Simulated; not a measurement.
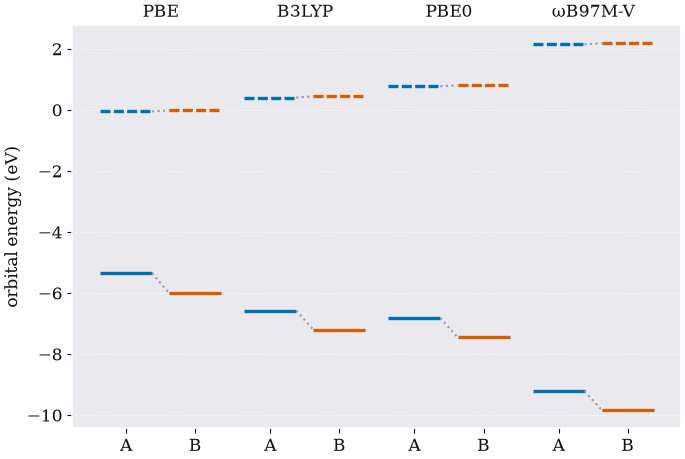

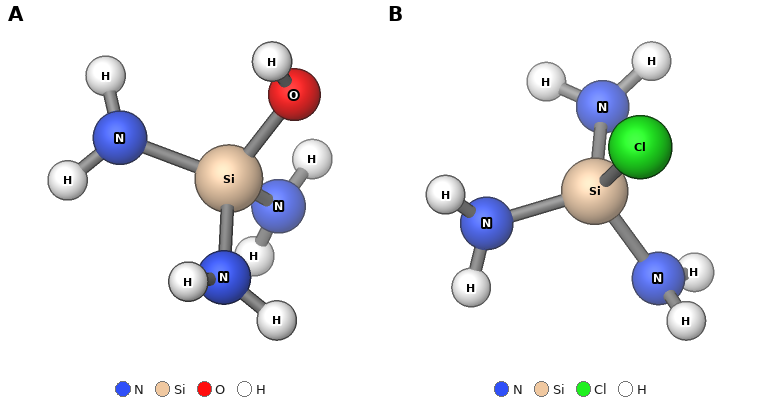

One change: A, SiN₃H₇O (SMILES N[Si](N)(N)O), becomes B, SiN₃H₆Cl (SMILES N[Si](N)(N)Cl). OH on Si is replaced by Cl. HOMO (solid) and LUMO (dashed) computed in def2-TZVPP at PBE0-D4/def2-TZVP geometries, both minima by their frequencies, gas phase. Empty levels above zero depend strongly on the basis.

Q: What does the change do to HOMO and LUMO?

A: PBE: the HOMO falls by 0.66 eV, the LUMO rises by 0.03 eV, and the separation goes from 5.30 to 5.99 eV. B3LYP: the HOMO falls by 0.63 eV, the LUMO rises by 0.04 eV, and the separation goes from 6.98 to 7.65 eV. PBE0: the HOMO falls by 0.64 eV, the LUMO rises by 0.03 eV, and the separation goes from 7.59 to 8.26 eV. ωB97M-V: the HOMO falls by 0.62 eV, the LUMO rises by 0.04 eV, and the separation goes from 11.36 to 12.02 eV.

Q: Do the functionals agree on the effect?

A: They agree on the direction for both levels; the HOMO shift lies between −0.66 and −0.62 eV and the LUMO shift between 0.03 and 0.04 eV, while the separations themselves differ by up to 6.1 eV between functionals.
